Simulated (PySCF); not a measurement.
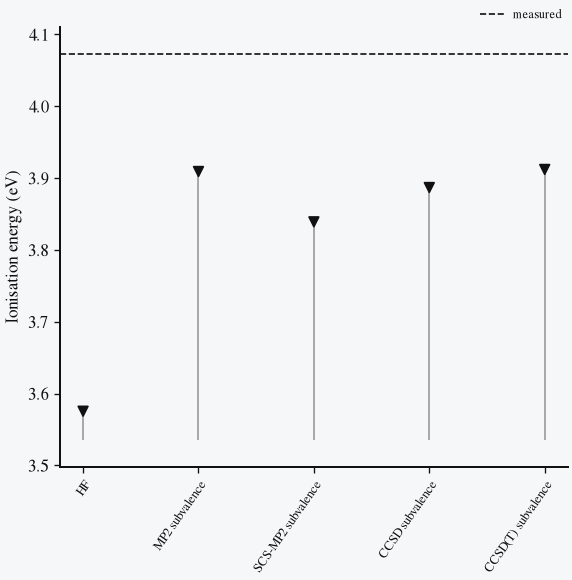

The ionisation energy of an atom or ion with 87 electrons in the configuration [Rn] 7s by several methods. PySCF, ANO-RCC-VTZP, spin-free X2C-1e, unrestricted single determinants, no spin-orbit coupling. Methods marked “subvalence” freeze 78 core electrons.

Question: Which atom or ion is it?

Answer: The Fr atom. The values run from 3.575 eV (HF) to 3.912 eV (CCSD(T) subvalence). The measured value is 4.073 eV; nearest to it come CCSD(T) subvalence (−0.161) and MP2 subvalence (−0.164), furthest HF (−0.497 eV).
